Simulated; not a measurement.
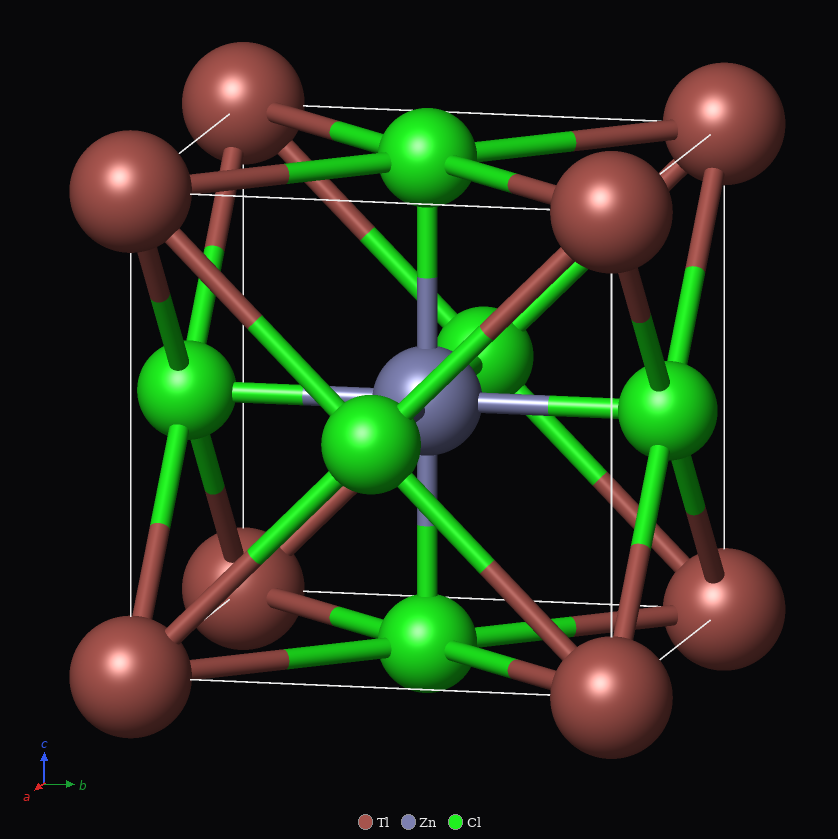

Structure drawing (ball-and-stick), viewed slightly off an axis. The wireframe shows the conventional unit cell.

TlZnCl$_{3}$, cubic perovskite, space group Pm-3m (No. 221), a = 4.809 Å, b = 4.809 Å, c = 4.809 Å, α = 90.00°, β = 90.00°, γ = 90.00°. The cell started as a structure type filled with these elements by a generator (whether the compound takes this form wasn't checked). The cell was then strained or its atoms displaced on purpose. An electronic-structure calculation with the program was run on it.

This one geometry was computed with an electronic-structure code (DFT, plane waves, PAW) at three levels of theory: PBE, r2SCAN and HSE06. It was relaxed with r2SCAN and then strained.

Which level gives the highest pressure at this volume, and what does that say about its equilibrium volume?

Answer. Highest: PBE (4.8 GPa), which points to the largest equilibrium volume. Lowest, with the smallest volume: r2SCAN (3.2 GPa). Levels within 0.5 GPa of each other can't be told apart.

How does the band gap change with the level of theory?

Answer. PBE: a gap of 1.79 eV, indirect; r2SCAN: a gap of 2.41 eV, indirect; HSE06: a gap of 3.03 eV, indirect.

Collect the results in a table.

Answer.
| level | cutoff (eV) | k-mesh of the run's cell | gap (eV) | pressure (GPa) |
| --- | --- | --- | --- | --- |
| PBE | 420 | 6×6×6 | 1.79 | 4.8 |
| r2SCAN | 500 | 6×6×6 | 2.41 | 3.2 |
| HSE06 | 420 | 4×4×4 | 3.03 | 4.1 |

Gaps are taken on the k-mesh, the band path or extra points of each run.

Wall times with 5 atoms in the input: PBE single point, 2.9 s; r2SCAN single point, 6.9 s; HSE06 single point, 72 s. They ran on 2 threads (processor not recorded). This isn't a like-for-like benchmark. The program was a development build.
